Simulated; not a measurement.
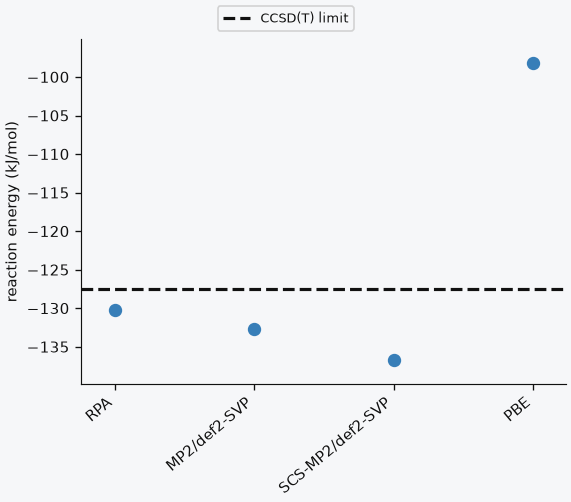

Electronic reaction energy of Si₂H₄OCl₂ (O[SiH](Cl)[SiH2]Cl) → Si₂H₄OCl₂ (Cl[SiH2]O[SiH2]Cl) (SMILES in brackets) at several levels (functionals in def2-TZVPP unless a basis is named), isolated molecules at PBE0-D4 triple-zeta geometries, minima by their frequencies, no zero-point or thermal terms. The line is frozen-core CCSD(T) at the basis limit (MP2 extrapolated from triple and quadruple zeta, plus CCSD(T) less MP2 in a smaller set). RPA holds a correlation term that converges slowly with the basis, so part of the distance to the limit is basis error. The distance of MP2/def2-SVP and SCS-MP2/def2-SVP to the limit includes basis error.

What do zero-point energy and temperature add?

Answer. Zero-point change −2.1 kJ/mol; at 298.15 K and 1 bar the CCSD(T) limit plus thermal terms gives an enthalpy of reaction of −130.7 and a free energy of −130.3 kJ/mol (harmonic PBE0-D4 modes, ideal gas).

Which level comes closest to the line (CCSD(T) limit), and which misses most?

Answer. Closest RPA (−130.2 kJ/mol), against −127.4 kJ/mol; farthest PBE (−98.2 kJ/mol).

Known limits of this run: one conformer of each flexible molecule.
